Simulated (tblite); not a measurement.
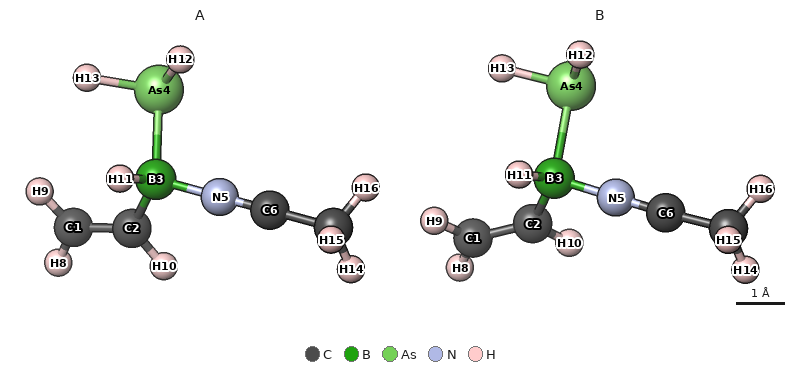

Two geometries of C4H9AsBN, drawn at one scale. One is the start of a relaxation, the other its converged end. A ball-and-stick model, seen at a tilt.

These are results of GFN2-xTB geometry optimisation, gas phase in tblite 0.8.0, not measurements. 

> Which of the two is the end point?

Structure B is the relaxed one. An H atom moves most after the best rigid fit: 0.75 Å. By element the largest moves are H 0.75 Å, As 0.27 Å, C 0.25 Å, N 0.09 Å, B 0.05 Å. Near-neighbour distances that change, for instance: As–B 2.069 → 2.145 Å, As–H 1.572 → 1.502 Å, C–C 1.469 → 1.431 Å, As–H 1.551 → 1.518 Å. Among the angles between lasting bonds that change: C–B–H 109.5° → 116.3°, As–B–N 109.3° → 103.6°, H–As–H 92.3° → 88.9°. Among other motions, groups turn about B–C by about 30°. The energy falls by 0.196 eV in 97 geometry steps. Cost: 1.1 s on 1 thread of Arm Neoverse N1 (shared host).
